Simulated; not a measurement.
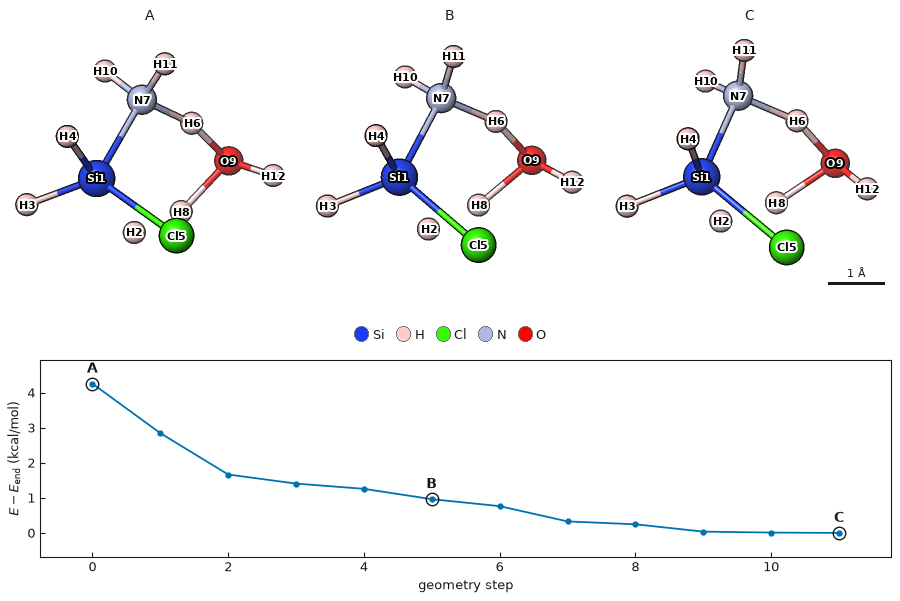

Frames of a constrained relaxation of SiNH8OCl, marked on the history of the run. A ball-and-stick model, seen from a free direction.

The reaction that was planned forms Si1–N7, H6–O9, H2–H8 and breaks Si1–H2, H6–N7, H8–O9 (atoms numbered from 1 in input order).

These are results of RKS PBE0-D4/def2-SVP, not measurements.

The input:
```yaml
crystal:
  periodic: [false, false, false]
  atoms:
    - {symbol: Si, position_ang: [-1.107200, -0.063700, -0.752900]}
    - {symbol: H, position_ang: [0.104200, -1.527400, -0.201400]}
    - {symbol: H, position_ang: [-1.005800, -0.780500, -2.012900]}
    - {symbol: H, position_ang: [-2.000400, 1.055600, -1.192000]}
    - {symbol: Cl, position_ang: [-2.143200, -0.546500, 0.932700]}
    - {symbol: H, position_ang: [1.076800, 0.322000, 0.565500]}
    - {symbol: N, position_ang: [0.312700, 0.977900, -0.245400]}
    - {symbol: H, position_ang: [0.922400, -1.350800, 0.499400]}
    - {symbol: O, position_ang: [1.650400, -0.560000, 1.193200]}
    - {symbol: H, position_ang: [0.889700, 1.203900, -1.043000]}
    - {symbol: H, position_ang: [0.023500, 1.850300, 0.179100]}
    - {symbol: H, position_ang: [1.276900, -0.580800, 2.077700]}
basis:
  gaussian: {orbitals: def2-SVP}
hamiltonian: {xc: pbe0, dispersion: d4}
relax: {f_tol: 0.04, max_steps: 150, escape_saddle: false, constraints: [{distance: [0, 6]}, {distance: [5, 8]}, {distance: [1, 7]}, {distance: [0, 1]}, {distance: [5, 6]}, {distance: [7, 8]}]}
```

Run as
```bash
dft run in.yaml --threads 4 --pin off --events-out ev --progress --plain --max-ram 9574MiB
```

### Describe the path.

The energy falls by 4.26 kcal/mol in 11 geometry steps. The largest force component left free by the constraints goes from 0.74 to 0.03 eV/Å. H12 moves most after the best rigid fit: 0.50 Å. Largest moves by element: H 0.50 Å, Cl 0.47 Å, O 0.29 Å, N 0.14 Å, Si 0.10 Å. Near-neighbour distances that change, for instance: Si1–Cl5 2.037 → 2.098 Å, Si1–H3 1.453 → 1.488 Å, N7–H10 1.010 → 1.022 Å, Si1–H4 1.498 → 1.507 Å. Among the angles between lasting bonds that change: H3–Si1–Cl5 129.5° → 121.2°, H6–N7–H11 110.1° → 117.3°, N7–H6–O9 164.4° → 157.7°. Among other motions, groups turn about Si1–N7 by about 30°. The run took 18 s on 4 threads of Arm Neoverse V2, with other jobs on the host. From step 0 to 5: H11 moves most (0.25 Å), energy −3.29 kcal/mol. From step 5 to 11: H12 moves most (0.35 Å), energy −0.96 kcal/mol.

```json
{"step": "0", "E − E(0), kcal/mol": "0.00", "largest force component, eV/Å": "0.7399"}
{"step": "1", "E − E(0), kcal/mol": "-1.41", "largest force component, eV/Å": "0.3893"}
{"step": "2", "E − E(0), kcal/mol": "-2.59", "largest force component, eV/Å": "0.1136"}
{"step": "3", "E − E(0), kcal/mol": "-2.85", "largest force component, eV/Å": "0.0972"}
{"step": "4", "E − E(0), kcal/mol": "-3.00", "largest force component, eV/Å": "0.1272"}
{"step": "5", "E − E(0), kcal/mol": "-3.29", "largest force component, eV/Å": "0.0414"}
{"step": "6", "E − E(0), kcal/mol": "-3.49", "largest force component, eV/Å": "0.1187"}
{"step": "7", "E − E(0), kcal/mol": "-3.93", "largest force component, eV/Å": "0.4736"}
{"step": "8", "E − E(0), kcal/mol": "-4.01", "largest force component, eV/Å": "0.2662"}
{"step": "9", "E − E(0), kcal/mol": "-4.22", "largest force component, eV/Å": "0.2038"}
{"step": "10", "E − E(0), kcal/mol": "-4.25", "largest force component, eV/Å": "0.0752"}
{"step": "11", "E − E(0), kcal/mol": "-4.26", "largest force component, eV/Å": "0.0297"}
```
